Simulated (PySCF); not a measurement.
# Geometry relaxation of C$_{2}$H$_{6}$F$_{3}$N

The run: geometry relaxation of C$_{2}$H$_{6}$F$_{3}$N, SMILES FC(F)F.CN. Method and program: PBE0-D3(BJ)/def2-SVPD geometry optimisation, gas phase (PySCF 2.14.0).

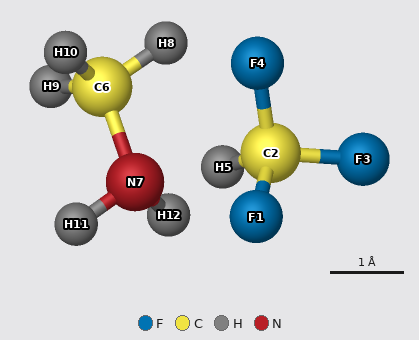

**Figure 1.** The input geometry (ball-and-stick view, seen at a tilt; atoms are numbered from 1 in the order of the input). Bond lengths as drawn: C–F 1.34 to 1.36 Å, C–H 1.10 to 1.11 Å, C–N 1.46 Å and H–N 1.01 to 1.03 Å.

Input:
```
{"job": {"xc": "PBE0", "basis": "def2-SVPD", "d3": "d3bj", "grid": 2, "kind": "geom", "shake": 0.01}, "charge": 0, "multiplicity": 1, "parts": [{"atoms": "0-4", "charge": 0, "multiplicity": 1}, {"atoms": "5-11", "charge": 0, "multiplicity": 1}]}
F     -0.172539    -1.298561    -0.077890
C     -0.041619     0.029136     0.136801
F      0.391887     0.585150    -0.998090
F      0.944130     0.181096     1.064146
H     -0.995529     0.495775     0.452967
C     -2.248048     2.304029     2.188438
N     -2.621202     1.387774     1.118040
H     -1.519762     3.029828     1.788117
H     -3.087221     2.847796     2.656540
H     -1.752887     1.721214     2.982572
H     -3.305057     0.703504     1.475397
H     -3.084914     1.907854     0.381266
```

The first line tells a small driver script what to run in PySCF; the rest is the geometry in Å.

Launched with:
```bash
OMP_NUM_THREADS=1 python <driver script> task.json out
```

The program's output:
```
step   0  E = -433.36893735  max force = 0.015329
step   1  E = -433.37107293  max force = 0.005904
step   2  E = -433.37117503  max force = 0.001961
step   3  E = -433.37119090  max force = 0.000660
step   4  E = -433.37119506  max force = 0.000266
optimisation converged
```

Trajectory as extended XYZ (Å, eV, eV/Å), 5 frames, from step=0 to step=4:
```
12
Properties=species:S:1:pos:R:3:forces:R:3 step=0 energy=-11792.56944
F    -0.1725   -1.2986   -0.0779   -0.0644   0.5239   0.0924
C    -0.0416    0.0291    0.1368    0.7883  -0.4662   0.1715
F     0.3919    0.5851   -0.9981    0.0286  -0.0149  -0.0427
F     0.9441    0.1811    1.0641   -0.6969   0.0057  -0.4418
H    -0.9955    0.4958    0.4530    0.1678  -0.1730   0.1450
C    -2.2481    2.3040    2.1884    0.3112  -0.1847   0.0827
N    -2.6212    1.3878    1.1180   -0.7680  -0.1400   0.4912
H    -1.5198    3.0298    1.7881   -0.1102  -0.0491   0.1964
H    -3.0872    2.8478    2.6565    0.0111   0.0456  -0.1141
H    -1.7529    1.7212    2.9826    0.0519   0.1747  -0.0624
H    -3.3051    0.7035    1.4754    0.3889   0.3678  -0.3537
H    -3.0849    1.9079    0.3813   -0.1084  -0.0898  -0.1645
12
Properties=species:S:1:pos:R:3:forces:R:3 step=1 energy=-11792.62755
F    -0.0269   -1.3241   -0.0501    0.0633  -0.1740  -0.0287
C     0.0583   -0.0060    0.1329   -0.3036   0.1144  -0.0917
F     0.5256    0.5415   -0.9944    0.0352  -0.0059  -0.0127
F     0.9369    0.2277    1.1047    0.2605   0.0050   0.1739
H    -0.9252    0.4124    0.3982   -0.0639   0.0569  -0.0420
C    -2.3102    2.3183    2.1807   -0.0809   0.0128  -0.0078
N    -2.7643    1.4230    1.1266    0.0378   0.1449  -0.0193
H    -1.5766    3.0268    1.7728    0.0088  -0.0053  -0.0070
H    -3.1153    2.9023    2.6637    0.0429  -0.0061  -0.0107
H    -1.8014    1.7374    2.9609    0.0251  -0.0128   0.0139
H    -3.4408    0.7588    1.4829   -0.0627  -0.1099   0.0368
H    -3.2332    1.9397    0.3877    0.0377  -0.0200  -0.0047
12
Properties=species:S:1:pos:R:3:forces:R:3 step=2 energy=-11792.63033
F    -0.0248   -1.3271   -0.0501   -0.0419  -0.0275   0.0247
C     0.0512   -0.0054    0.1350    0.0440  -0.0146  -0.1009
F     0.5253    0.5380   -0.9919   -0.0188   0.0304  -0.0174
F     0.9423    0.2233    1.1047   -0.0031   0.0166   0.0690
H    -0.9341    0.4191    0.3925    0.0080  -0.0083   0.0283
C    -2.3111    2.3209    2.1823   -0.0098  -0.0188  -0.0148
N    -2.7641    1.4255    1.1286   -0.0330   0.0191   0.0236
H    -1.5763    3.0269    1.7719    0.0073   0.0011   0.0008
H    -3.1117    2.9075    2.6667    0.0008  -0.0003  -0.0049
H    -1.7996    1.7395    2.9617    0.0059   0.0030  -0.0013
H    -3.4388    0.7530    1.4815    0.0249   0.0051  -0.0070
H    -3.2280    1.9379    0.3843    0.0157  -0.0058  -0.0001
12
Properties=species:S:1:pos:R:3:forces:R:3 step=3 energy=-11792.63077
F    -0.0306   -1.3291   -0.0483    0.0041   0.0291  -0.0029
C     0.0505   -0.0065    0.1337   -0.0130   0.0046  -0.0185
F     0.5224    0.5391   -0.9936   -0.0030  -0.0284   0.0340
F     0.9397    0.2221    1.1073   -0.0065  -0.0035  -0.0163
H    -0.9338    0.4188    0.3943    0.0087  -0.0051   0.0064
C    -2.3097    2.3221    2.1820    0.0055  -0.0134  -0.0111
N    -2.7622    1.4269    1.1288   -0.0252  -0.0026   0.0156
H    -1.5744    3.0276    1.7713    0.0035   0.0016   0.0021
H    -3.1099    2.9091    2.6660   -0.0041   0.0028  -0.0001
H    -1.7976    1.7411    2.9613    0.0006   0.0041  -0.0019
H    -3.4351    0.7519    1.4805    0.0216   0.0123  -0.0069
H    -3.2243    1.9375    0.3826    0.0077  -0.0015  -0.0005
12
Properties=species:S:1:pos:R:3:forces:R:3 step=4 energy=-11792.63088
F    -0.0347   -1.3291   -0.0479   -0.0020   0.0062  -0.0023
C     0.0480   -0.0069    0.1340   -0.0001  -0.0014  -0.0032
F     0.5209    0.5369   -0.9929   -0.0056  -0.0102   0.0137
F     0.9380    0.2205    1.1071    0.0019  -0.0016  -0.0039
H    -0.9351    0.4192    0.3963   -0.0014   0.0027  -0.0028
C    -2.3078    2.3230    2.1812    0.0031  -0.0025  -0.0043
N    -2.7602    1.4277    1.1287   -0.0057   0.0035   0.0019
H    -1.5723    3.0285    1.7708    0.0011   0.0007   0.0006
H    -3.1084    2.9102    2.6648    0.0005   0.0022   0.0003
H    -1.7957    1.7426    2.9609    0.0003   0.0017   0.0005
H    -3.4317    0.7521    1.4801    0.0038  -0.0009   0.0004
H    -3.2214    1.9374    0.3815    0.0040  -0.0003  -0.0009
```

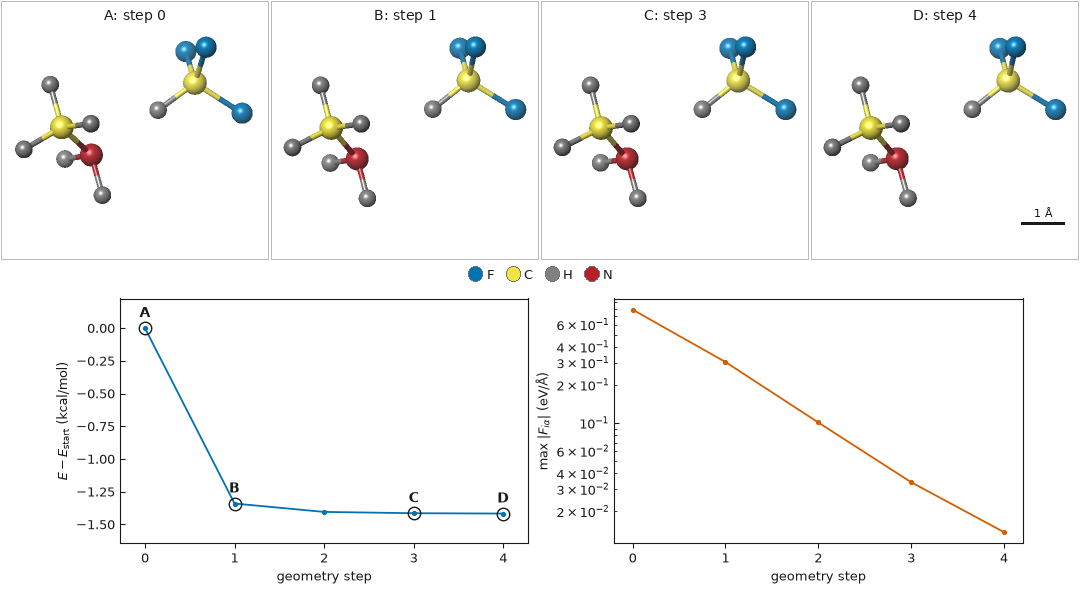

**Figure 2.** Frames of the relaxation (ball-and-stick view, seen at a tilt) above the curves, on which the letters mark them (steps are counted from 0).

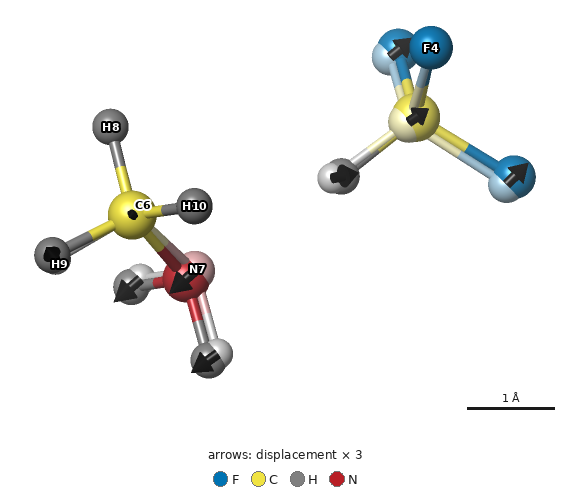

**Figure 3.** Start (faint) and end (solid) with the displacements as black arrows, magnified 3 times (ball-and-stick view, seen at a tilt). The two geometries are laid on each other by the best rigid fit. Over 4 geometry steps the energy falls by 1.42 kcal/mol. The largest force component goes from 0.79 to 0.014 eV/Å. The largest moves after the best rigid fit, 0.14 Å, are those of N7 and H12. By element the largest moves are H 0.14 Å, N 0.13 Å, F 0.12 Å, C 0.10 Å. Distances before and after: C2–F4 1.362 → 1.338 Å, N7–H11 1.031 → 1.015 Å, F1–C2 1.351 → 1.337 Å, C2–H5 1.108 → 1.103 Å. (Atoms are counted from 1 in the order of the input.)

Summary:

```tsv
quantity	value
outcome	converged
total energy	−433.371195 hartree
dipole moment	3.79 D
point group	C1
hardware	1 CPU thread, shared host
wall time	62 s
peak memory	0.81 GiB
```

Hardware used: one thread of Intel Xeon Platinum 8488C. The machine was shared with other jobs.
